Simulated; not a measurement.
**Geometry relaxation, with input and output: ZrCl$_{2}$F$_{2}$**

ZrCl$_{2}$F$_{2}$, computed with CCSD(T)/ANO-RCC-VDZ, RHF, sfX2C.

The atoms were displaced at random from an optimised geometry.

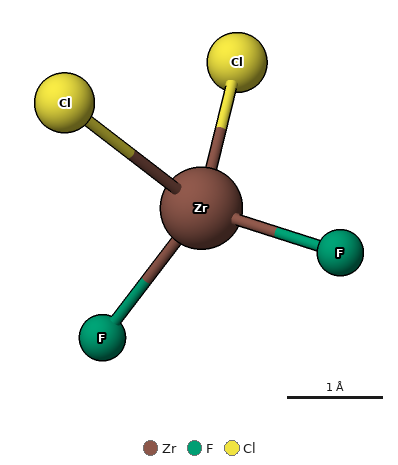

**Figure 1.** The input geometry (ball-and-stick view, seen at a tilt). Sticks mark near contacts. Bond lengths as drawn: Cl–Zr 2.14 to 2.39 Å and F–Zr 1.80 to 1.90 Å.

### Results in brief

| quantity | value |
| --- | --- |
| outcome | converged |
| total energy | −4717.861065 hartree |
| SCF energy | −4717.435540 hartree |
| MP2 energy | −4717.856167 hartree |
| CCSD energy | −4717.841517 hartree |
| correlation energy | −0.425525 hartree |
| (T) correction | −0.019548 hartree |
| basis functions | 80 |
| largest force | 0.002 eV/Å |
| T1 diagnostic | 0.024 |
| SCF solution under orbital rotations | stable |
| HOMO of the SCF reference | −13.56 eV |
| LUMO of the SCF reference | −0.59 eV |
| hardware | 1 thread of Intel Xeon @ 2.70GHz, 189 GiB of memory available, shared host |
| wall time | 5.7 min |
| peak memory | 0.35 GiB |

The input asks for low accuracy.

### Input file
```yaml
crystal:
  periodic: [false, false, false]
  atoms:
    - {symbol: Zr, position_ang: [0.142976, 0.124343, 0.147138]}
    - {symbol: F, position_ang: [0.052134, 0.058637, 1.948497]}
    - {symbol: F, position_ang: [1.846128, 0.057809, -0.688570]}
    - {symbol: Cl, position_ang: [-0.982424, 1.730918, -0.704304]}
    - {symbol: Cl, position_ang: [-1.056034, -1.792552, -0.624586]}
basis:
  gaussian: {orbitals: ANO-RCC-VDZ.json}
output: {orbitals: {seedname: orbitals}}
correlation: {method: ccsd_t, electrons: outside_noble_gas}
accuracy: low
relax: {}
```

Run as:
```bash
dft run in.yaml --threads 1 --pin off --max-ram 3480MiB --events-out events.jsonl --progress --plain --runs-dir runs
```

### Output
```
The last accepted step is kept in runs//last_step.txt (removed where the run ends without a failure and the disk answers)
Functional definition: HF
  name "HF"
  exchange = exact_x
  correlation = 0
1326 factors; integrals over basis functions are off by at most 5.8e-5 eV
mean field evaluation 1: about -128361.7801 eV, gradient 4.6e1 eV
mean field evaluation 2: about -128361.7867 eV, gradient 4.6e1 eV
mean field evaluation 4: about -128366.8628 eV, gradient 1.7e0 eV
mean field evaluation 8: about -128366.8790 eV, gradient 5.8e-2 eV
mean field evaluation 16: about -128366.8683 eV, gradient 7.6e-1 eV
mean field -128366.87900184 eV, -4717.3957931218 hartree, gradient 2.8e-6 eV, S^2 0.000000; 0 other end points of the search recorded, 0 dependent functions left out
30 core orbitals not correlated: weight in the atoms' cores, before any rotation towards them, 0.673 or more for the frozen orbitals, at most 0.291 for the correlated occupied ones
reference -128366.87900184 eV, -4717.3957931218 hartree; 16, 16 occupied and 34, 34 virtual orbitals, 1326 factors
second order -11.31300556 eV of doubles, -0.00000000 eV of singles
cycle   1  -10.23046733 eV  change     1.1e0 eV  update   1.9e-1
cycle   2  -10.88060391 eV  change   -6.5e-1 eV  update   7.5e-2
cycle   3  -10.93910096 eV  change   -5.8e-2 eV  update   2.6e-2
cycle   4  -10.94580205 eV  change   -6.7e-3 eV  update   5.8e-3
cycle   5  -10.94464006 eV  change    1.2e-3 eV  update   1.9e-3
cycle   6  -10.94512375 eV  change   -4.8e-4 eV  update   7.3e-4
cycle   7  -10.94482140 eV  change    3.0e-4 eV  update   2.5e-4
cycle   8  -10.94468490 eV  change    1.4e-4 eV  update   8.0e-5
cycle   9  -10.94469143 eV  change   -6.5e-6 eV  update   2.6e-5
cycle  10  -10.94470637 eV  change   -1.5e-5 eV  update   9.5e-6
cycle  11  -10.94470714 eV  change   -7.7e-7 eV  update   4.2e-6
perturbative correction -0.48921653 eV, -0.0179783760 hartree
the calculation of the forces begins
relax step   1: F+E_penalty+E_count = -128378.31292552 eV  Δ(F+E_penalty+E_count) = +0.000e0 eV  max|allowed force component| = 5.320e0 eV/Å  Δτ_max = 0.0000 Å  (47 SCF iters, accepted)
these checks for a lower state are left out or cut short: starts, cluster_reference, orbital_swaps, neighbouring_geometries, increment
1326 factors; integrals over basis functions are off by at most 6.4e-5 eV
mean field -128367.92041244 eV, -4717.4340642556 hartree, gradient 1.9e-6 eV, S^2 0.000000; 0 other end points of the search recorded, 0 dependent functions left out
30 core orbitals not correlated: weight in the atoms' cores, before any rotation towards them, 0.783 or more for the frozen orbitals, at most 0.207 for the correlated occupied ones
reference -128367.92041244 eV, -4717.4340642556 hartree; 16, 16 occupied and 34, 34 virtual orbitals, 1326 factors
second order -11.42525274 eV of doubles, -0.00000000 eV of singles
cycle   1  -10.24566255 eV  change     1.2e0 eV  update   2.1e-1
cycle   2  -10.96726367 eV  change   -7.2e-1 eV  update   9.0e-2
cycle   3  -11.02918108 eV  change   -6.2e-2 eV  update   3.2e-2
cycle   4  -11.03542633 eV  change   -6.2e-3 eV  update   7.4e-3
cycle   5  -11.03359493 eV  change    1.8e-3 eV  update   2.5e-3
cycle   6  -11.03449848 eV  change   -9.0e-4 eV  update   1.1e-3
cycle   7  -11.03404607 eV  change    4.5e-4 eV  update   3.7e-4
cycle   8  -11.03390031 eV  change    1.5e-4 eV  update   1.1e-4
cycle   9  -11.03389931 eV  change    1.0e-6 eV  update   3.5e-5
cycle  10  -11.03392327 eV  change   -2.4e-5 eV  update   1.4e-5
cycle  11  -11.03392528 eV  change   -2.0e-6 eV  update   7.1e-6
perturbative correction -0.52814335 eV, -0.0194089100 hartree
the calculation of the forces begins
relax step   2: F+E_penalty+E_count = -128379.48248107 eV  Δ(F+E_penalty+E_count) = -1.170e0 eV  max|allowed force component| = 1.085e0 eV/Å  Δτ_max = 0.1993 Å  (44 SCF iters, accepted)
these checks for a lower state are left out or cut short: starts, cluster_reference, orbital_swaps, neighbouring_geometries, increment
1326 factors; integrals over basis functions are off by at most 6.5e-5 eV
mean field evaluation 32: about -128367.9451 eV, gradient 1.9e-1 eV
mean field -128367.95265183 eV, -4717.4352490314 hartree, gradient 1.6e-6 eV, S^2 0.000000; 0 other end points of the search recorded, 0 dependent functions left out
30 core orbitals not correlated: weight in the atoms' cores, before any rotation towards them, 0.810 or more for the frozen orbitals, at most 0.185 for the correlated occupied ones
reference -128367.95265183 eV, -4717.4352490314 hartree; 16, 16 occupied and 34, 34 virtual orbitals, 1326 factors
second order -11.44938350 eV of doubles, -0.00000000 eV of singles
cycle   1  -10.25030389 eV  change     1.2e0 eV  update   2.1e-1
cycle   2  -10.98288737 eV  change   -7.3e-1 eV  update   9.4e-2
cycle   3  -11.04541353 eV  change   -6.3e-2 eV  update   3.3e-2
cycle   4  -11.05257552 eV  change   -7.2e-3 eV  update   8.0e-3
cycle   5  -11.05050103 eV  change    2.1e-3 eV  update   2.6e-3
cycle   6  -11.05143510 eV  change   -9.3e-4 eV  update   1.2e-3
cycle   7  -11.05100939 eV  change    4.3e-4 eV  update   3.8e-4
cycle   8  -11.05085818 eV  change    1.5e-4 eV  update   1.1e-4
cycle   9  -11.05085364 eV  change    4.5e-6 eV  update   3.2e-5
cycle  10  -11.05088057 eV  change   -2.7e-5 eV  update   1.2e-5
cycle  11  -11.05088030 eV  change    2.6e-7 eV  update   5.1e-6
perturbative correction -0.53301650 eV, -0.0195879951 hartree
the calculation of the forces begins
relax step   3: F+E_penalty+E_count = -128379.53654863 eV  Δ(F+E_penalty+E_count) = -5.407e-2 eV  max|allowed force component| = 1.547e-1 eV/Å  Δτ_max = 0.0938 Å  (44 SCF iters, accepted)
these checks for a lower state are left out or cut short: starts, cluster_reference, orbital_swaps, neighbouring_geometries, increment
1326 factors; integrals over basis functions are off by at most 6.5e-5 eV
mean field -128367.96077692 eV, -4717.4355476230 hartree, gradient 1.6e-6 eV, S^2 0.000000; 0 other end points of the search recorded, 0 dependent functions left out
30 core orbitals not correlated: weight in the atoms' cores, before any rotation towards them, 0.808 or more for the frozen orbitals, at most 0.187 for the correlated occupied ones
reference -128367.96077692 eV, -4717.4355476230 hartree; 16, 16 occupied and 34, 34 virtual orbitals, 1326 factors
second order -11.44545777 eV of doubles, -0.00000000 eV of singles
cycle   1  -10.24804514 eV  change     1.2e0 eV  update   2.1e-1
cycle   2  -10.97898913 eV  change   -7.3e-1 eV  update   9.3e-2
cycle   3  -11.04140994 eV  change   -6.2e-2 eV  update   3.3e-2
cycle   4  -11.04868836 eV  change   -7.3e-3 eV  update   7.9e-3
cycle   5  -11.04661033 eV  change    2.1e-3 eV  update   2.6e-3
cycle   6  -11.04753027 eV  change   -9.2e-4 eV  update   1.2e-3
cycle   7  -11.04711233 eV  change    4.2e-4 eV  update   3.7e-4
cycle   8  -11.04696299 eV  change    1.5e-4 eV  update   1.1e-4
cycle   9  -11.04695889 eV  change    4.1e-6 eV  update   3.1e-5
cycle  10  -11.04698531 eV  change   -2.6e-5 eV  update   1.1e-5
cycle  11  -11.04698437 eV  change    9.4e-7 eV  update   4.4e-6
perturbative correction -0.53186339 eV, -0.0195456192 hartree
the calculation of the forces begins
relax step   4: F+E_penalty+E_count = -128379.53962469 eV  Δ(F+E_penalty+E_count) = -3.076e-3 eV  max|allowed force component| = 1.790e-2 eV/Å  Δτ_max = 0.0280 Å  (37 SCF iters, accepted)
these checks for a lower state are left out or cut short: starts, cluster_reference, orbital_swaps, neighbouring_geometries, increment
1326 factors; integrals over basis functions are off by at most 6.5e-5 eV
mean field -128367.96057503 eV, -4717.4355402037 hartree, gradient 1.6e-6 eV, S^2 0.000000; 0 other end points of the search recorded, 0 dependent functions left out
30 core orbitals not correlated: weight in the atoms' cores, before any rotation towards them, 0.809 or more for the frozen orbitals, at most 0.187 for the correlated occupied ones
reference -128367.96057503 eV, -4717.4355402037 hartree; 16, 16 occupied and 34, 34 virtual orbitals, 1326 factors
second order -11.44583792 eV of doubles, -0.00000000 eV of singles
cycle   1  -10.24800570 eV  change     1.2e0 eV  update   2.1e-1
cycle   2  -10.97916322 eV  change   -7.3e-1 eV  update   9.3e-2
cycle   3  -11.04159603 eV  change   -6.2e-2 eV  update   3.3e-2
cycle   4  -11.04889982 eV  change   -7.3e-3 eV  update   8.0e-3
cycle   5  -11.04681479 eV  change    2.1e-3 eV  update   2.6e-3
cycle   6  -11.04773465 eV  change   -9.2e-4 eV  update   1.2e-3
cycle   7  -11.04731731 eV  change    4.2e-4 eV  update   3.7e-4
cycle   8  -11.04716808 eV  change    1.5e-4 eV  update   1.1e-4
cycle   9  -11.04716386 eV  change    4.2e-6 eV  update   3.1e-5
cycle  10  -11.04719020 eV  change   -2.6e-5 eV  update   1.1e-5
cycle  11  -11.04718936 eV  change    8.4e-7 eV  update   4.3e-6
perturbative correction -0.53193844 eV, -0.0195483769 hartree
the calculation of the forces begins
relax step   5: F+E_penalty+E_count = -128379.53970283 eV  Δ(F+E_penalty+E_count) = -7.814e-5 eV  max|allowed force component| = 1.981e-3 eV/Å  Δτ_max = 0.0055 Å  (37 SCF iters, accepted)
1326 factors; integrals over basis functions are off by at most 6.5e-5 eV
mean field evaluation 64: about -128367.9443 eV, gradient 1.8e0 eV
mean field -128367.96057503 eV, -4717.4355402037 hartree, gradient 1.6e-6 eV, S^2 0.000000; 1 other end points of the search recorded, 0 dependent functions left out
30 core orbitals not correlated: weight in the atoms' cores, before any rotation towards them, 0.809 or more for the frozen orbitals, at most 0.187 for the correlated occupied ones
reference -128367.96057503 eV, -4717.4355402037 hartree; 16, 16 occupied and 34, 34 virtual orbitals, 1326 factors
second order -11.44583792 eV of doubles, -0.00000000 eV of singles
cycle   1  -10.24800570 eV  change     1.2e0 eV  update   2.1e-1
cycle   2  -10.97916322 eV  change   -7.3e-1 eV  update   9.3e-2
cycle   3  -11.04159603 eV  change   -6.2e-2 eV  update   3.3e-2
cycle   4  -11.04889982 eV  change   -7.3e-3 eV  update   8.0e-3
cycle   5  -11.04681479 eV  change    2.1e-3 eV  update   2.6e-3
cycle   6  -11.04773465 eV  change   -9.2e-4 eV  update   1.2e-3
cycle   7  -11.04731732 eV  change    4.2e-4 eV  update   3.7e-4
cycle   8  -11.04716808 eV  change    1.5e-4 eV  update   1.1e-4
cycle   9  -11.04716386 eV  change    4.2e-6 eV  update   3.1e-5
cycle  10  -11.04719018 eV  change   -2.6e-5 eV  update   1.1e-5
cycle  11  -11.04718935 eV  change    8.3e-7 eV  update   4.3e-6
```

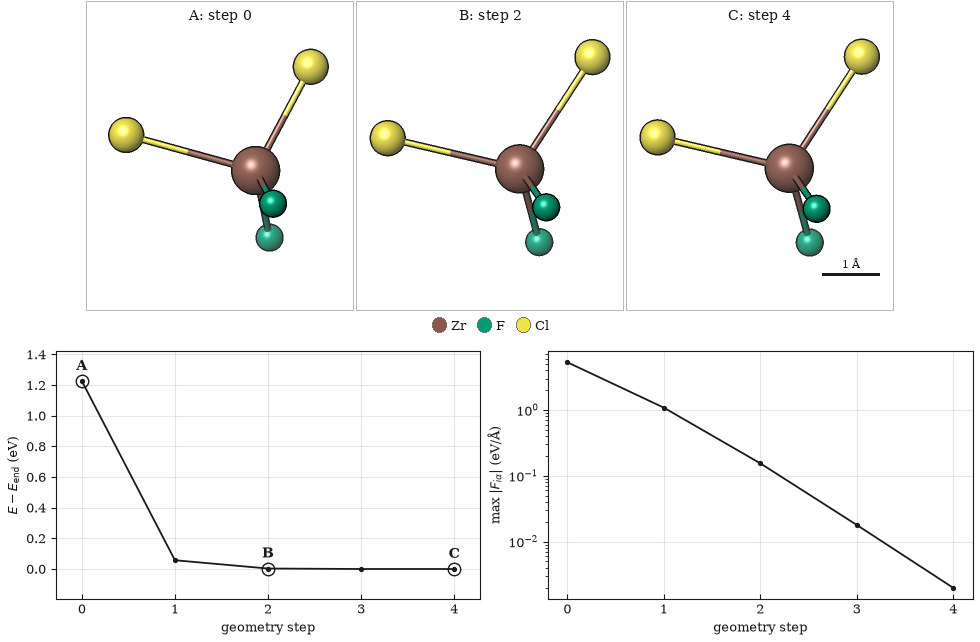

**Figure 2.** Frames of the relaxation (ball-and-stick view, seen at a tilt) above the curves, on which the letters mark them (the first geometry is step 0 here and step 1 in the log).

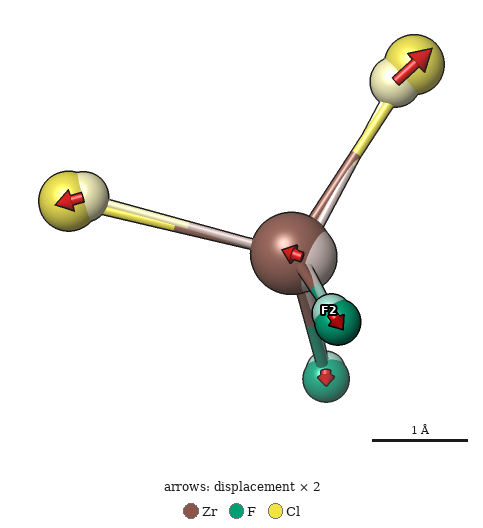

**Figure 3.** Start (faint) and end (solid) with the displacements as red arrows, magnified 2 times (ball-and-stick view, seen at a tilt). The two geometries are laid on each other by the best rigid fit. Cl4 moves most after the best rigid fit: 0.27 Å. By element the largest moves are Cl 0.27 Å, Zr 0.12 Å, F 0.11 Å. Distances before and after: Zr1–Cl4 2.138 → 2.409 Å, Zr1–F2 1.805 → 1.948 Å, Zr1–F3 1.898 → 1.948 Å, Zr1–Cl5 2.389 → 2.409 Å. Among the angles that change: F2–Zr1–F3 118.9° → 109.7°, Cl4–Zr1–Cl5 102.1° → 109.4°, F2–Zr1–Cl4 113.5° → 109.4°. After 4 geometry steps the energy has fallen by 1.227 eV. The largest force component goes from 5.3 to 0.002 eV/Å. (Atoms are counted from 1 in the order of the input.)

```
perturbative correction -0.53193843 eV, -0.0195483766 hartree
the calculation of the forces begins
Total energy: -128379.53970281 eV, -4717.8610653009 hartree
Relativity: scalar
Atom 0 at     0.090215     0.037712     0.075645 Å, force    -0.001072    -0.000019    -0.000720 eV/Å
Atom 1 at     0.135545     0.085636     2.022635 Å, force     0.000221    -0.000011    -0.001128 eV/Å
Atom 2 at     1.908422     0.028605    -0.623768 Å, force    -0.001023     0.000050     0.000632 eV/Å
Atom 3 at    -1.074448     1.979454    -0.746371 Å, force     0.000981    -0.001981     0.000669 eV/Å
Atom 4 at    -1.056954    -1.952253    -0.649966 Å, force     0.000893     0.001961     0.000547 eV/Å
Dipole moment:    -0.046501    -0.000954    -0.031150 e Å
```

### Trajectory as extended XYZ (Å, eV, eV/Å), 5 frames, from step=1 to step=5
```
5
Properties=species:S:1:pos:R:3:forces:R:3 step=1 energy=-128378.31293
Zr    0.1430    0.1243    0.1471    1.9391  -4.8317  -2.1522
F     0.0521    0.0586    1.9485   -0.0833   0.0545   5.3197
F     1.8461    0.0578   -0.6886    1.7862   0.0599  -0.5836
Cl   -0.9824    1.7309   -0.7043   -3.4176   5.2346  -2.4556
Cl   -1.0560   -1.7926   -0.6246   -0.2244  -0.5172  -0.1283
5
Properties=species:S:1:pos:R:3:forces:R:3 step=2 energy=-128379.48248
Zr    0.1611    0.0178    0.1326   -0.4672   0.3760  -1.0852
F     0.0760    0.0765    2.0483    0.1330   0.0134   0.8581
F     1.9250    0.0571   -0.6923    0.2074  -0.0592   0.1074
Cl   -1.0745    1.8980   -0.7621    0.1403  -0.0694   0.1358
Cl   -1.0849   -1.8702   -0.6483   -0.0135  -0.2608  -0.0161
5
Properties=species:S:1:pos:R:3:forces:R:3 step=3 energy=-128379.53655
Zr    0.1009    0.0383    0.0814    0.0282   0.0104  -0.1547
F     0.1025    0.0870    2.0279    0.0593  -0.0009   0.0258
F     1.9124    0.0247   -0.6553   -0.1246   0.0066   0.1102
Cl   -1.0672    1.9844   -0.7353    0.0256  -0.0539   0.0121
Cl   -1.0459   -1.9552   -0.6405    0.0114   0.0377   0.0066
5
Properties=species:S:1:pos:R:3:forces:R:3 step=4 energy=-128379.53963
Zr    0.0917    0.0375    0.0766   -0.0179  -0.0014  -0.0118
F     0.1301    0.0857    2.0235    0.0106   0.0000   0.0058
F     1.9074    0.0290   -0.6291    0.0091  -0.0005   0.0075
Cl   -1.0717    1.9800   -0.7447   -0.0019  -0.0017  -0.0011
Cl   -1.0548   -1.9531   -0.6482    0.0000   0.0036  -0.0005
5
Properties=species:S:1:pos:R:3:forces:R:3 step=5 energy=-128379.53970
Zr    0.0902    0.0377    0.0756   -0.0011   0.0000  -0.0007
F     0.1355    0.0856    2.0226    0.0002   0.0000  -0.0011
F     1.9084    0.0286   -0.6238   -0.0010   0.0001   0.0006
Cl   -1.0744    1.9795   -0.7464    0.0010  -0.0020   0.0007
Cl   -1.0570   -1.9523   -0.6500    0.0009   0.0020   0.0005
```

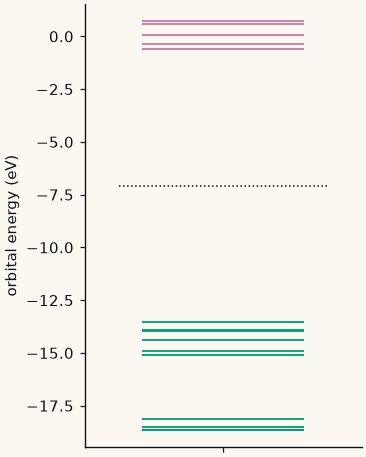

**Figure 4.** Orbital energies near the frontier (SCF reference); the dotted line parts filled from empty levels, and levels within 0.02 eV of each other stand side by side. Highest filled −13.56 eV, lowest empty −0.59 eV, 12.97 eV apart.
